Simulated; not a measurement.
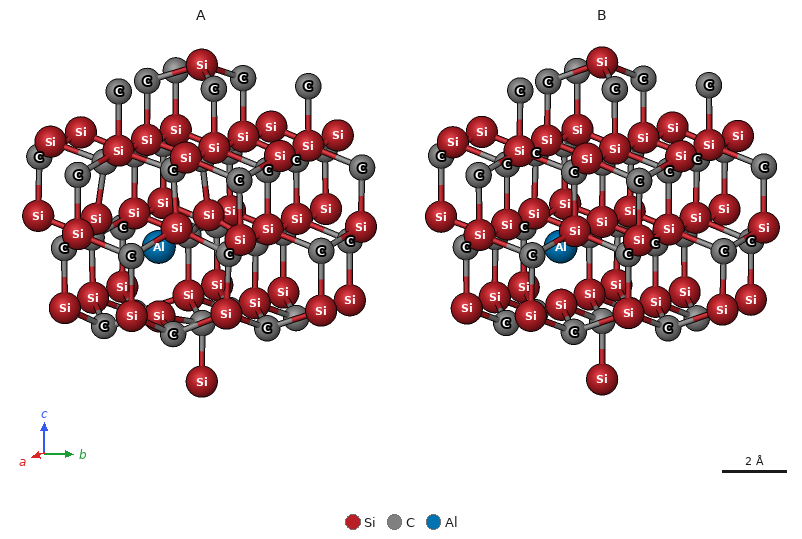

Two geometries of a defect cell of composition Si$_{48}$C$_{47}$Al (cell charge +1), drawn at one scale. One is the start of a relaxation, the other its converged end. Style: ball-and-stick. Shown: the atoms within 5.8 Å of the atom that moves most (axes of the cell of the calculation (origin shifted)), slightly off an axis.

The calculation used an electronic-structure code, DFT, PBEsol, PAW, plane waves. Set-up: plane-wave cutoff 420 eV; k-point mesh 1 × 1 × 1; mesh shifted by (0.25, 0.25, 0.25); collinear spin; atoms relaxed in a fixed cell; force threshold 0.03 eV/Å; at most 80 steps.

Which of the two is the end point?

Structure A is the relaxed one. The largest move is that of a Si atom, 0.38 Å along [−2 1 1]. Largest moves by element: Si 0.38 Å, C 0.12 Å, Al 0.03 Å. The cell stays as it was. Among the contacts that change: Si–Si 3.062 → 3.720 Å, Si–Si 3.073 → 3.690 Å, Si–Si 3.079 → 3.625 Å, Si–Si 3.064 → 3.606 Å. Among the angles between lasting bonds that change: Si–C–Si 111.8° → 98.8°, Si–C–Si 109.5° → 97.8°, Si–C–Si 109.0° → 97.8°. After 7 geometry steps the energy has fallen by 8.460 eV per cell of the calculation. The largest force component goes from 13 to 0.015 eV/Å. The program noted that the starting moments weren't kept.

Limits of the set-up: the cell is charged, on a uniform background, and energies carry no finite-size correction.

Cost: the PBEsol relaxation behind this (96 atoms in its input) took 9 s on one NVIDIA GB200 GPU, with 8 threads of Arm Neoverse V2. Command: `dft run in.yaml --threads 8 --pin off --max-ram 118750MiB --runs-dir r --events-out ev --progress --plain --backend cuda --devices 0, --max-vram 170GiB`. The host was shared with other jobs. The program was a development build.
